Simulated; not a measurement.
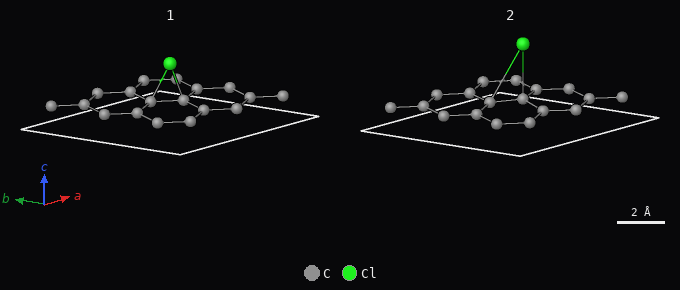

Two geometries of a slab of composition C$_{18}$Cl, drawn at one scale. One is the start of a relaxation, the other its converged end. Style: ball-and-stick. Shown: the cell of the calculation, outlined in the plane, without the vacuum (origin shifted), from a free direction.

The calculation used DFT PBEsol, scalar-relativistic, plane waves, PAW. (plane-wave cutoff 420 eV; k-point mesh 2 × 2 × 1; occupations fermi dirac; smearing width 0.02 eV; collinear spin; atoms relaxed in a fixed cell; force threshold 0.03 eV/Å; at most 60 steps)

Question: Which one is relaxed?

Answer: Structure 2 is the relaxed one. It is Cl on graphene monolayer, set down by a guess. The run was meant to prepare an end point of a later path (adatom hop) calculation, from a guessed geometry; whether the relaxed structure still is that end point isn't judged here. The energy falls by 2.677 eV per cell of the calculation in 8 accepted moves (9 points after the start). Largest force component: 6.7 eV/Å at the start, 0.0092 eV/Å at the end. 1 step only repeated the SCF at the same geometry. The Cl atom moves most relative to the structure's centre: 1.03 Å at 33° to the normal (+c side). By element the largest moves are Cl 1.03 Å, C 0.07 Å. The cell stays as it was. Near-neighbour distances that change, for instance: C–Cl 1.919 → 2.984 Å, C–Cl 1.830 → 2.529 Å, C–Cl 2.476 → 2.984 Å, C–C 1.424 → 1.431 Å. The program noted that the starting moments weren't kept.

Limits of the set-up: the k-point mesh may be coarse for a cell with partly filled bands; the periodic images lie only 7.4 Å apart, so the values are limited by the cell's size.

The PBEsol relaxation behind this (19 atoms in its input) took 2 min (wall time) on 2 threads of Intel Xeon Platinum 8259CL (Skylake/Cascade Lake). Command: `dft run input.yaml --threads 2 --pin off --max-ram 5120MiB --backend cpu --events-out ev --progress --plain --runs-dir out`. The host was shared, and the program was a development build.
